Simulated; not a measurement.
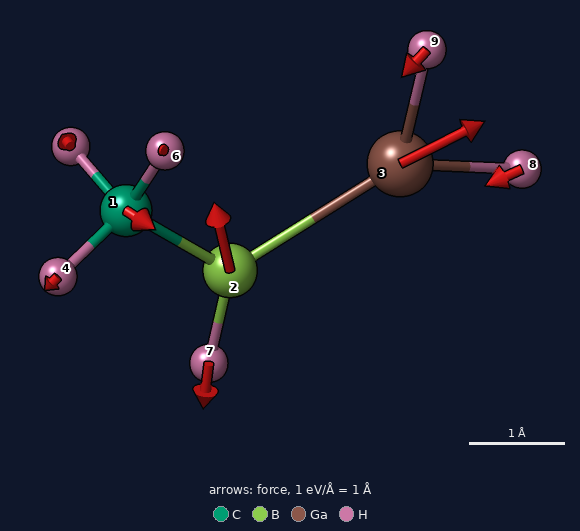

Starting geometry of CH6BGa with the computed forces as red arrows. Style: ball-and-stick. Shown from a free direction.

The start comes from GFN2-xTB.

Theory: RKS PBE0-D4/def2-TZVP.

Input file:
```yaml
crystal:
  periodic: [false, false, false]
  atoms:
    - {symbol: C, position_ang: [-0.756760, 0.986050, -0.565600]}
    - {symbol: B, position_ang: [-0.379310, -0.529330, -0.551340]}
    - {symbol: Ga, position_ang: [1.030500, -1.029210, 0.941750]}
    - {symbol: H, position_ang: [-1.746700, 1.229300, -0.948320]}
    - {symbol: H, position_ang: [-0.042160, 1.471040, -1.241200]}
    - {symbol: H, position_ang: [-0.623880, 1.476070, 0.404360]}
    - {symbol: H, position_ang: [-0.830190, -1.263860, -1.348960]}
    - {symbol: H, position_ang: [1.930640, -2.344060, 1.188160]}
    - {symbol: H, position_ang: [1.417850, 0.004010, 2.121140]}
basis:
  gaussian: {orbitals: def2-TZVP}
hamiltonian: {xc: pbe0, dispersion: d4}
relax: {f_tol: 0.005, max_steps: 150}
```

Launched with:
```bash
dft run in.yaml --threads 2 --pin off --events-out ev --progress --plain --max-ram 22528MiB --backend cpu
```

> Is this structure relaxed? If not, where do the atoms go?

It isn't relaxed: the largest force vector, on Ga3, is 1.02 eV/Å. The final displacements have little in common with the starting forces (cosine between the two patterns 0.10). The largest move after the best rigid fit is that of H9, 1.54 Å. Largest moves by element: H 1.54 Å, B 0.32 Å, C 0.18 Å, Ga 0.16 Å. Among the contacts that change: Ga3–H9 1.615 → 1.579 Å, B2–Ga3 2.113 → 2.078 Å, Ga3–H8 1.612 → 1.579 Å, B2–H7 1.174 → 1.205 Å. Bond angles that change, for instance: C1–B2–Ga3 113.4° → 126.0°, B2–Ga3–H8 132.3° → 122.9°, H8–Ga3–H9 106.0° → 114.5°. Among other motions, groups turn about B2–Ga3 by about 80°. The energy falls by 27.3 kJ/mol in 14 geometry steps. The largest force component goes from 0.79 to 0.0039 eV/Å. The run took roughly 60 core-seconds on a shared host.

Hardware used: 2 threads of AMD EPYC 7R13. The machine was shared with other jobs. The program was a development build.
